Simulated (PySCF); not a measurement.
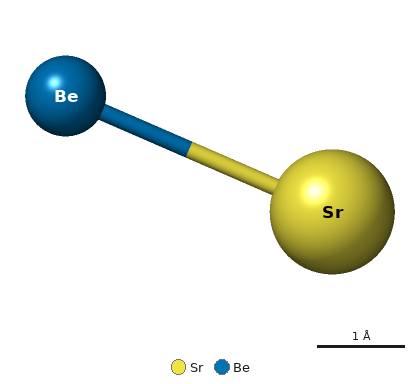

A diatomic species, drawn at its MP2/STO-3G bond length. Charge 0, singlet. Program: PySCF 2.14.0; non-relativistic.

Give the equilibrium distance, the harmonic wavenumber and the dissociation energy to ground-configuration atoms with CCSD(T)/STO-3G; CCSD/STO-3G; HF/STO-3G; LDA/STO-3G; M06/STO-3G; MP2/STO-3G; PBE/STO-3G; SCS-MP2/STO-3G; r2SCAN/STO-3G.

The species is BeSr.

```tsv
level	r_e (Å)	ω_e (cm⁻¹)	D_e (eV)
CCSD(T)/STO-3G	3.383	216	0.27
CCSD/STO-3G	3.389	213	0.26
HF/STO-3G	3.450	215	0.30
LDA/STO-3G	3.220	287	0.91
M06/STO-3G	3.308	256	0.70
MP2/STO-3G	3.382	231	0.34
PBE/STO-3G	3.255	279	0.85
SCS-MP2/STO-3G	3.393	225	0.31
r2SCAN/STO-3G	3.265	283	0.78
```
